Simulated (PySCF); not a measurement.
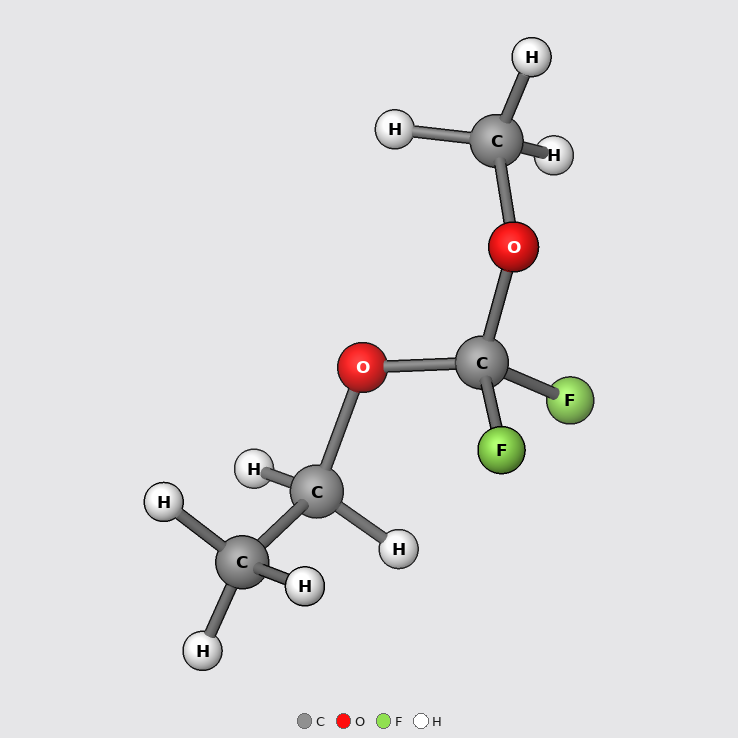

Computed geometry: GFN2-xTB optimisation. No frequency run is at hand to confirm it as a minimum. Level of theory: CAM-B3LYP/def2-SVPD, gas phase (PySCF 2.14.0). Excitations: vertical, linear response.

> Give the brightest of the 8 lowest singlets at this level.

9.79 eV.

> Give the mean static polarisability at this level.

60.4 bohr³.

> What is the HOMO–LUMO gap?

11.60 eV.

> Give the lowest vertical singlet excitation at this level.

8.67 eV.

Run time: the TDDFT CAM-B3LYP/def2-SVPD run behind this (16 atoms in its input) took 2.2 min of wall time on one thread of Arm Neoverse N1, with a peak memory of 1.1 GiB. The host was shared with other jobs.
